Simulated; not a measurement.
**One crystal, many levels of theory: MoSeO (2H monolayer (Janus))**

Wanted: a ladder of band gaps for MoSeO (2H monolayer (Janus)), from density functionals to G0W0.

Program: an electronic-structure code. Level of theory: density functionals, hybrids and G0W0, plane waves, PAW. Results are calculated unless marked as measured.

## Step 1: The starting structure

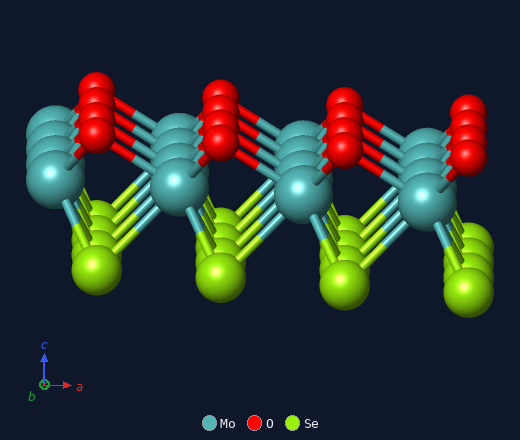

The starting structure, seen nearly edge on (molybdenum teal, oxygen red, selenium green). 4×4×1 cells are drawn.

The cell holds 3 atoms: 1 Mo, 1 O and 1 Se. Cell: a = 3.009 Å, b = 3.009 Å, c = 28.900 Å, α = 90.0°, β = 90.0°, γ = 120.0°. Vacuum lies along c.

The structure was relaxed with LDA. The runs that relaxed it are not among those shown. The Coulomb interaction is cut off across the vacuum.

The logs state that the PAW files were generated under PBE.

## Step 2: LDA on the 9×9×1 mesh

Levels along a band path and on the mesh show where this functional puts the band edges.

This step: DFT, LDA, plane waves, PAW; PAW set soft_1.

Input file input.yaml:

```yaml
crystal:
  lattice:
    - [3.0092173086, 0.0, 0.0]
    - [-1.5046086543, 2.6060586348, 0.0]
    - [0.0, 0.0, 28.9]
  atoms:
    - { symbol: Mo, position: [0.3333333333, 0.6666666667, 0.5115069025] }
    - { symbol: O, position: [0.6666666667, 0.3333333333, 0.5492521945] }
    - { symbol: Se, position: [0.6666666667, 0.3333333333, 0.4507478055] }
  periodic: [true, true, false]
kpoints:
  mp_grid: { grid: [9, 9, 1] }
  band_path:
    path:
      - [0, 0, 0]
      - [0.5, 0, 0]
      - [0.3333333333333, 0.3333333333333, 0]
      - [0, 0, 0]
    npoints: 10
hamiltonian:
  xc: lda
  pseudopotentials: { kind: paw, paw: { folder: soft_1 }, xc_functional: pbe }
scf:
  occupations: { method: fermi_dirac, width: 0.02 }
  n_extra_bands: 5
output:
  eigenvalues: true
  forces: true
  stress: true
  write_density: true
  write_potential: true
  elf: true
  volumetric_format: npy
```

The run is started by

```console
> dft run input.yaml --threads 4 --pin off --max-ram 17510MiB --backend cpu --events-out ev --progress --plain --runs-dir out
```

Numbers of over 12 decimals in the logs are rounded to 6 here.

What it wrote:

```text
scf.n_extra_bands = 5 over 18 filled bands (N_el = 36.0): the run solves 23 bands
Engine: dft, aarch64-unknown-linux-gnu
Pseudopotentials: kind: paw
Pseudopotential: Mo, paw, valence charge 14, recommended cutoff 420 eV (normal), soft_1/Mo.paw
Pseudopotential: O, paw, valence charge 6, recommended cutoff 420 eV (normal), soft_1/O.paw
Pseudopotential: Se, paw, valence charge 16, recommended cutoff 420 eV (normal), soft_1/Se.paw
Functional definition: SPW92
  exchange = slater_x
  correlation = pw_c
Crystal: 3 atoms, lattice volume = 226.639 Å³
Basis set: ecut = 420 eV, 4309 PW (Γ)
Bands: 23, of which v1, the nominal top of the filled ones, is band 18 counted from 1 (17 counted from 0)
Symmetry: 6 space group operations
Space group: P3m1 (ITA 156), of the structure as read, at distance tolerance 6.1e-5 Å
k-points: 12 of 81 (time reversal used)
Non-local potential: Mo, projectors of the file, l = 0: 3, l = 1: 2, l = 2: 2, l = 3: 1
Non-local potential: O, projectors of the file, l = 0: 2, l = 1: 2, l = 2: 1
Non-local potential: Se, projectors of the file, l = 0: 2, l = 1: 2, l = 2: 3, l = 3: 1
PAW form: soft (Blöchl's): semilocal exchange-correlation on the pseudo side does not see the compensation charge
PAW frozen core: Mo, regenerated for the run's functional, and the local potential with it (the file was generated under x = pbe(κ = 0.804, μ = 0.219515), c = pbe(β = 0.066725))
PAW frozen core: O, regenerated for the run's functional, and the local potential with it (the file was generated under x = pbe(κ = 0.804, μ = 0.219515), c = pbe(β = 0.066725))
PAW frozen core: Se, regenerated for the run's functional, and the local potential with it (the file was generated under x = pbe(κ = 0.804, μ = 0.219515), c = pbe(β = 0.066725))
PAW one-centre angular grid: Mo, 590 points (default); XC on 64 Gauss nodes
PAW one-centre angular grid: O, 110 points (default); XC on 64 Gauss nodes
PAW one-centre angular grid: Se, 590 points (default); XC on 64 Gauss nodes
Initial density: superposition of atomic densities (neutral atoms: chi_scale 0, normalization atom)
Initial wavefunctions: pseudopotential atomic-orbital guess
Functional: x = slater, c = lda
SCF iter   1: F=—  HF=-10785.306806 eV  |F-HF|=—  |Δ(HF+E_count)|=         —  Δρ=6.52e-2  dr2=1.19e1  ethr=3.10e-3  ⟨swp⟩=15.2  Hψ=2398  notcnv=0
preconditioner: auto → Resta (q_TF=auto, 2.008 Å⁻¹)  ε∞=1.8  [insulator: Δε(μ)=2.014 eV  Ē_g=11.584 eV  σ=0.020 eV  W_gap=1.00  n_scr=18 (ndim 8)  ℏωp=10.5 eV  f_vac=0.775  D(μ)=0.00/eV (n_scr^D=0)  ε∞_Penn≈1.8  vacuum switching on, ρ_ref=9.7e-3 e/Å³]
SCF iter   2: F=—  HF=-10784.379996 eV  |F-HF|=—  |Δ(HF+E_count)|=   9.27e-1  Δρ=7.67e-2  dr2=1.86e1  ethr=3.10e-3  ⟨swp⟩=5.3  Hψ=970  notcnv=0  defer=12
preconditioner: auto → LDOS  [insulator: Δε(μ)=0.385 eV  Ē_g=9.496 eV  σ=0.020 eV  W_gap=0.59  n_scr=18 (ndim 8)  ℏωp=10.5 eV  f_vac=0.780  D(μ)=3.69/eV (n_scr^D=14)  ε∞_Penn≈2.2  β→1.0]
SCF iter   3: F=—  HF=-10782.458329 eV  |F-HF|=—  |Δ(HF+E_count)|=    1.92e0  Δρ=1.09e-2  dr2=4.81e-1  ethr=3.10e-3  ⟨swp⟩=4.8  Hψ=841  notcnv=0  defer=3
SCF iter   4: F=—  HF=-10782.523680 eV  |F-HF|=—  |Δ(HF+E_count)|=   6.54e-2  Δρ=9.67e-3  dr2=1.70e0  ethr=1.34e-3  ⟨swp⟩=4.3  Hψ=618  notcnv=0  defer=12  recentre
SCF iter   5: F=—  HF=-10782.386567 eV  |F-HF|=—  |Δ(HF+E_count)|=   1.37e-1  Δρ=4.20e-3  dr2=9.69e-2  ethr=1.34e-3  ⟨swp⟩=4.0  Hψ=509  notcnv=0  defer=11
SCF iter   6: F=—  HF=-10782.376058 eV  |F-HF|=—  |Δ(HF+E_count)|=   1.05e-2  Δρ=1.33e-3  dr2=4.55e-3  ethr=2.69e-4  ⟨swp⟩=3.1  Hψ=503  notcnv=0  defer=10
SCF iter   7: F=—  HF=-10782.376017 eV  |F-HF|=—  |Δ(HF+E_count)|=   4.13e-5  Δρ=3.08e-4  dr2=9.90e-5  ethr=1.26e-5  ⟨swp⟩=3.2  Hψ=615  notcnv=0  defer=10
SCF iter   8: F=—  HF=-10782.376129 eV  |F-HF|=—  |Δ(HF+E_count)|=   1.12e-4  Δρ=1.29e-4  dr2=6.01e-5  ethr=2.75e-7  ⟨swp⟩=4.1  Hψ=647  notcnv=0  defer=10
SCF iter   9: F=—  HF=-10782.376129 eV  |F-HF|=—  |Δ(HF+E_count)|=   4.87e-8  Δρ=3.26e-5  dr2=3.02e-6  ethr=1.67e-7  ⟨swp⟩=3.0  Hψ=437  notcnv=0  defer=10
SCF iter  10: F=—  HF=-10782.376131 eV  |F-HF|=—  |Δ(HF+E_count)|=   1.46e-6  Δρ=1.15e-5  dr2=5.33e-7  ethr=8.40e-9  ⟨swp⟩=2.5  Hψ=461  notcnv=0  defer=10
SCF iter  11: F=-10782.376131 eV  HF=-10782.376131 eV  |F-HF|=1.80e-9  |Δ(HF+E_count)|=   1.96e-8  Δρ=1.47e-6  dr2=3.04e-9  ethr=2.78e-10  ⟨swp⟩=27.2  Hψ=3268  notcnv=0
SCF 1 converged in 11 iterations: F = -10782.376131 eV  dr2 = 3.04e-9
[...]
NSCF: frozen V_eff on 31 k-points
WARN: The output density's exchange-correlation potential varies sharply where the density is thin. Do not read a vacuum level from v_tot or v_xc, or from such a field of the output density. On a cell that repeats whose density bears no net charge and no dipole along the vacuum's axis use v_es (v_loc + v_h of the components); under efield.dipole_correction with no amplitude use v_es + v_field, which holds any externa [...]
SCF converged after 11 iterations
Free energy (F): -10782.376131 eV
Harris-Foulkes:  -10782.376131 eV  (|F-HF|=1.80e-9)
Internal energy: -10782.376131 eV  (E = F + TS)
E sigma→0 (E₀):  -10782.376131 eV
Fermi energy:    -5.070592 eV
--- Per-component energies (eV) ---
  E_band       = -1146.411724
  E_kinetic    = 703.131988
  E_local      = -90987.771633  (includes V_loc(G=0)·N_el)
  E_nonlocal   = -143.768400
  E_hartree    = 45041.720801
  E_xc         = -331.304646
  E_vxc        = -401.618910  (∫ρ·V_xc dr)
  E_paw        = -5296.105756  (= ΣΔE_a)
  E_vpaw       = -399.831448  (= ΣTr[D̂ρ^β])
  E_aug_tail   = 0.000449  (compensation charges beyond the density's cutoff)
  E_ewald      = 40228.933969
  E_core_change = 2.787097  (= ΣΔE_core)
  E_smearing   = -0.000000  (= −TS)
  E_closure    = 0.000000  (closes the sum)
  Σ components = -10782.376131   (vs F -10782.376131, Δ=0.00e0)
--- Forces (eV/Å), atoms counted from 1 ---
  atom   1  Mo    -0.00000000     0.00000000     0.00493958
  atom   2  O     -0.00000000     0.00000000    -0.00543695
  atom   3  Se    -0.00000000     0.00000000     0.00029546
  max |Σ_I F_I| component: 2.02e-4 eV/Å
--- 2D stress c σ (N/m, compression-positive) ---
        0.012216       0.000000       0.000000
        0.000000       0.012216       0.000000
        0.000000       0.000000       0.000000
  P = ½ c Tr σ = 0.0122 N/m
--- Band table (eV; the first three rows and the last of 12) ---
  k-point 0: bands = [... 14 lower, -9.4568, -7.2319, -7.2319, -5.5031, -3.3500, -3.3500, -2.3776, -2.3776, ... 1 higher]
  k-point 1: bands = [... 14 lower, -9.3199, -7.6850, -7.3914, -5.7140, -3.5009, -3.2540, -3.0739, -2.4089, ... 1 higher]
  k-point 2: bands = [... 14 lower, -9.5019, -8.5375, -7.5744, -6.4190, -4.1761, -3.4183, -2.9099, -2.0931, ... 1 higher]
  k-point 11: bands = [... 14 lower, -10.4622, -9.7116, -8.5991, -6.7445, -4.6242, -3.1801, -2.2434, -1.7553, ... 1 higher]
```

The job ended after 5.1 s (4 threads of Arm Neoverse V1, shared host; peak memory 0.5 GiB; 19 s of CPU time).

Reading the cycles: dr2 is the Hartree energy of the density residual (eV), the measure of convergence; HF is the Harris–Foulkes estimate of the energy, which meets the free energy F at convergence.

Numbers from this step:

| Property | Result |
| --- | --- |
| filled bands | 18 |
| gap | 0.8790 eV |
| valence top at | Γ |
| conduction bottom at | K |
| least direct gap | 2.116 eV |
| cell height | 28.9 Å |
| thickness between outer atoms | 2.847 Å |
| ionisation potential (top face) | 6.658 eV |
| electron affinity (top face) | 5.779 eV |

Over mesh and path the gap is 0.879 eV, from k = Γ to k = (0.333, 0.333, 0.000). The least direct gap found is 2.116 eV, at k = (0.111, 0.111, 0.000). The program's warnings for this run: xc potential rough in thin density.

## Step 3: LDA+SOC on the 9×9×1 mesh

This run has two-component orbitals with spin-orbit coupling.

This step: DFT, LDA with spin-orbit coupling, plane waves, PAW; PAW set soft_1.

input.yaml, the sections that differ from step 2:

```yaml
hamiltonian:
  xc: lda
  pseudopotentials: { kind: paw_fr, paw: { folder: soft_1 }, xc_functional: pbe }
scf:
  occupations: { method: fermi_dirac, width: 0.02 }
  n_extra_bands: 10
magnetization:
  noncollinear: true
  spin_orbit: true
output:
  eigenvalues: true
  forces: true
  stress: true
# crystal, kpoints: as in step 2
```

What it wrote:

```text
[...]
non-collinear run that drives no moment, with spin-orbit: no starting moment large enough to seed its density (crystal.atoms[].spin), no starting occupations that ask for one, no magnetisation constraint and no magnetic field, so the semilocal B_xc is pinned to zero
Crystal: 3 atoms, lattice volume = 226.639 Å³
Basis set: ecut = 420 eV, 4309 PW (Γ)
Bands: 46, of which v1, the nominal top of the filled ones, is band 36 counted from 1 (35 counted from 0)
Symmetry: 6 space group operations + 6 with time reversal
[...]
k-points: 12 of 81 (time reversal used)
Projection manifold: j_resolved (fully-relativistic pseudo-atomic orbitals)
[...]
--- Forces (eV/Å), atoms counted from 1 ---
  atom   1  Mo    -0.00000000     0.00000000     0.00849181
  atom   2  O     -0.00000000     0.00000000    -0.00418930
  atom   3  Se    -0.00000000     0.00000000    -0.00447289
  max |Σ_I F_I| component: 1.70e-4 eV/Å
--- 2D stress c σ (N/m, compression-positive) ---
        0.020105       0.000000       0.000000
        0.000000       0.020105       0.000000
        0.000000       0.000000       0.000000
  P = ½ c Tr σ = 0.0201 N/m
--- Band table (eV; the first three rows and the last of 12) ---
  k-point 0: bands = [... 32 lower, -7.1897, -7.1897, -5.5001, -5.5001, -3.3555, -3.3555, -3.3421, -3.3421, ... 6 higher]
  k-point 1: bands = [... 32 lower, -7.3992, -7.3692, -5.7127, -5.7099, -3.5481, -3.4782, -3.2727, -3.2278, ... 6 higher]
  k-point 2: bands = [... 32 lower, -7.5874, -7.5511, -6.4294, -6.4029, -4.2070, -4.1448, -3.4303, -3.4095, ... 6 higher]
  k-point 11: bands = [... 32 lower, -8.6102, -8.5895, -6.8178, -6.6647, -4.6360, -4.6114, -3.1975, -3.1584, ... 6 higher]
  ° read free of the cell's end (the report's vacuum.weakly_bound_levels)
[key lines of the parts left out:]
SCF converged after 10 iterations
Magnetization: |M| = 0.0000 μB,  M = (+0.0000, +0.0000, +0.0000) μB
Free energy (F): -10783.657542 eV
Fermi energy:    -5.070638 eV
```

Elapsed: 31 s, on 4 threads; peak memory 1.1 GiB.

Numbers from this step:

```
filled bands                    : 36
gap                             : 0.8641 eV
valence top at                  : Γ
conduction bottom at            : K
least direct gap                : 2.029 eV
cell height                     : 28.9 Å
thickness between outer atoms   : 2.847 Å
ionisation potential (top face) : 6.657 eV
electron affinity (top face)    : 5.792 eV
```

Over mesh and path the gap is 0.864 eV, from k = Γ to k = (0.333, 0.333, 0.000). The least direct gap found is 2.029 eV, at k = (0.333, 0.333, 0.000). LDA+SOC against LDA: 0.864 − 0.879 = −0.015 eV, with the same mesh, set of files (read in its fully relativistic form for the spin-orbit run) and cutoff, and both edges at the same k points.

## Step 4: r2SCAN on the 9×9×1 mesh

r2SCAN is a meta-GGA: it depends on the kinetic-energy density as well as on the density and its gradient.

This step: DFT, r2SCAN, plane waves, PAW; PAW set soft_1.

input.yaml, the sections that differ from step 3:

```yaml
kpoints:
  mp_grid: { grid: [9, 9, 1] }
  band_path:
    path:
      - [0.0, 0.0, 0.0]
      - [0.5, 0.0, 0.0]
      - [0.3333333333, 0.3333333333, 0.0]
      - [0.1111111111, 0.1111111111, 0.0]
    npoints: 1
hamiltonian:
  xc: r2scan
  pseudopotentials: { kind: paw, paw: { folder: soft_1 } }
scf:
  occupations: { method: fixed }
  n_extra_bands: 5
# crystal, output: as in step 3
# magnetization: removed
```

What it wrote:

```text
[...]
Crystal: 3 atoms, lattice volume = 226.639 Å³
Basis set: ecut = 500 eV, 5841 PW (Γ), exchange–correlation on 96×96×864 points (64 copies of the dense FFT grid, shifted against one another)
Bands: 23, of which v1, the nominal top of the filled ones, is band 18 counted from 1 (17 counted from 0)
Symmetry: 6 space group operations
[...]
k-point 1: bands = [... 14 lower, -9.3844, -7.6708, -7.3592, -5.6283, -3.1810, -2.9525, -2.7263 (-2.7263°), -2.1054, ... 1 higher]
  k-point 2: bands = [... 14 lower, -9.5625, -8.5900, -7.5585, -6.3334, -3.8674, -3.1708, -2.5613, -1.7424, ... 1 higher]
  k-point 11: bands = [... 14 lower, -10.5802, -9.7460, -8.7068, -6.6552, -4.4146, -2.8657, -1.9554, -1.3648, ... 1 higher]
  ° read free of the cell's end (the report's vacuum.weakly_bound_levels)
[key lines of the parts left out:]
SCF converged after 11 iterations
Free energy (F): -11015.236211 eV
Fermi energy:    -5.410904 eV
P = ½ c Tr σ = 4.6616 N/m
```

The job ended after 7.9 s (4 threads; peak memory 0.92 GiB; 29 s of CPU time).

Numbers from this step:

```yaml
gap: 0.9963 eV
valence_top_at: Γ
conduction_bottom_at: K
least_direct_gap: 2.241 eV
ionisation_potential_top_face: 6.575 eV
electron_affinity_top_face: 5.579 eV
```

Over mesh and listed points the gap is 0.996 eV, from k = Γ to k = (0.333, 0.333, 0.000). The least direct gap found is 2.241 eV, at k = (0.333, 0.333, 0.000). r2SCAN against LDA: 0.996 − 0.879 = +0.117 eV. The runs also differ in plane-wave cutoff (420 eV and 500 eV), so how much of this comes from the functional alone is not known. The program's warnings for this run: metallic iterate.

## Step 5: HSE06 on the 6×6×1 mesh

HSE06 mixes in a quarter of exact exchange at short range.

This step: DFT, HSE06, plane waves, PAW; PAW set soft_1.

Changes to input.yaml since step 4:

```diff
@@ -11,3 +11,3 @@
 kpoints:
-  mp_grid: { grid: [9, 9, 1] }
+  mp_grid: { grid: [6, 6, 1] }
   band_path:
@@ -20,3 +20,3 @@
 hamiltonian:
-  xc: r2scan
+  xc: hse06
   pseudopotentials: { kind: paw, paw: { folder: soft_1 } }
@@ -25,5 +25,4 @@
   n_extra_bands: 5
+  convergence: { dr2_threshold: 1.0e-10 }
 output:
   eigenvalues: true
-  forces: true
-  stress: true
```

What it wrote:

```text
[...]
davidson cushion auto → on  (no smearing: the cushion is to keep the highest requested band from converging to the state above it; pin scf.eigensolver.cushion to override)
Crystal: 3 atoms, lattice volume = 226.639 Å³
Basis set: ecut = 420 eV, 4309 PW (Γ)
Bands: 23, of which v1, the nominal top of the filled ones, is band 18 counted from 1 (17 counted from 0)
Symmetry: 6 space group operations
[...]
k-points: 7 of 36 (time reversal used)
[...]
k-point 0: bands = [... 14 lower, -10.1470, -7.5984, -7.5984, -5.7340, -2.7190, -2.7190, -1.7809, -1.7809, ... 1 higher]
  k-point 1: bands = [... 14 lower, -9.9788, -8.6476, -7.9028, -6.3331, -3.3823, -2.7727, -2.4246, -1.5856, ... 1 higher]
  k-point 2: bands = [... 14 lower, -11.2890, -9.2797, -7.9087, -7.2974, -3.8135, -3.1195, -1.8656, -0.9003, ... 1 higher]
  k-point 6: bands = [... 14 lower, -11.4055, -10.4855, -9.2971, -7.0034, -4.2774, -2.6263, -1.5858, -0.9062, ... 1 higher]
  the weakly bound empty levels are not read free of the cell's end (exact_exchange)
[key lines of the parts left out:]
Free energy (F): -10996.459450 eV
Fermi energy:    -5.733980 eV
```

Wall time 55 s (4 threads); peak memory 2.8 GiB.

This step gave:

* gap: 1.457 eV
* valence top at: Γ
* conduction bottom at: K
* least direct gap: 2.726 eV
* ionisation potential (top face): 7.009 eV
* electron affinity (top face): 5.552 eV
* exact-exchange fraction: 0.25

Over mesh and listed points the gap is 1.457 eV, from k = Γ to k = (0.333, 0.333, 0.000). The least direct gap found is 2.726 eV, at k = (0.333, 0.333, 0.000). HSE06 against LDA: 1.457 − 0.879 = +0.578 eV. The runs also differ in mesh (9×9×1 and 6×6×1), so how much of this comes from the functional alone is not known. The program's warnings for this run: metallic iterate.

## Step 6: PBE0 on the 6×6×1 mesh

PBE0 mixes in a quarter of exact exchange at all distances.

This step: DFT, PBE0, plane waves, PAW; PAW set soft_1.

Changes to input.yaml since step 5:

```diff
@@ -20,3 +20,3 @@
 hamiltonian:
-  xc: hse06
+  xc: pbe0
   pseudopotentials: { kind: paw, paw: { folder: soft_1 } }
@@ -25,4 +25,7 @@
   n_extra_bands: 5
-  convergence: { dr2_threshold: 1.0e-10 }
 output:
   eigenvalues: true
+  write_density: true
+  write_potential: true
+  elf: true
+  volumetric_format: npy
```

What it wrote:

```text
[...]
Crystal: 3 atoms, lattice volume = 226.639 Å³
Basis set: ecut = 420 eV, 4309 PW (Γ)
Bands: 23, of which v1, the nominal top of the filled ones, is band 18 counted from 1 (17 counted from 0)
Symmetry: 6 space group operations
[...]
k-points: 7 of 36 (time reversal used)
[...]
k-point 0: bands = [... 14 lower, -10.5570, -7.9699, -7.9699, -6.0879, -2.3594, -2.3594, -1.5102, -1.4118, ... 1 higher]
  k-point 1: bands = [... 14 lower, -10.3843, -9.0288, -8.2779, -6.6999, -3.0336, -2.4149, -2.0589, -1.2087, ... 1 higher]
  k-point 2: bands = [... 14 lower, -11.6982, -9.6733, -8.2838, -7.6834, -3.4544, -2.7663, -1.4916, -0.5166, ... 1 higher]
  k-point 6: bands = [... 14 lower, -11.8132, -10.8841, -9.6878, -7.3686, -3.9430, -2.2629, -1.2030, -0.5209, ... 1 higher]
  the weakly bound empty levels are not read free of the cell's end (exact_exchange)
[key lines of the parts left out:]
Free energy (F): -10996.070543 eV
Fermi energy:    -6.087929 eV
```

Wall time 52 s (4 threads); peak memory 2.7 GiB; 3.2 min of CPU time.

This step gave:

* gap: 2.145 eV
* valence top at: Γ
* conduction bottom at: K
* least direct gap: 3.426 eV
* ionisation potential (top face): 7.375 eV
* electron affinity (top face): 5.230 eV
* exact-exchange fraction: 0.25

Over mesh and listed points the gap is 2.145 eV, from k = Γ to k = (0.333, 0.333, 0.000). The least direct gap found is 3.426 eV, at k = (0.333, 0.333, 0.000). PBE0 against HSE06: 2.145 − 1.457 = +0.688 eV, with the same mesh, files and cutoff, and both edges at the same k points. The program's warnings for this run: metallic iterate; xc potential rough in thin density.

(Part 1 of 2 ends here.)

[Paths, hosts, dates, memory and timing lines, banners, echoed tables and standing remarks are left out of the program output.]

[Logs are printed without paths, hosts, clocks, repeated set-up lines and the standing remarks that a program may print on its own settings, such as how far it seeks lower states.]

[Runs of the session that timed out or met a known fault of the program may be left out.]

[Cells called generated may have been cut or substituted from an entry of the Crystallography Open Database or the Materials Project.]

[Hosts, paths, dates, database ids (printed as entryN), source tags and the programs' standing remarks are cut or masked in the printed files.]
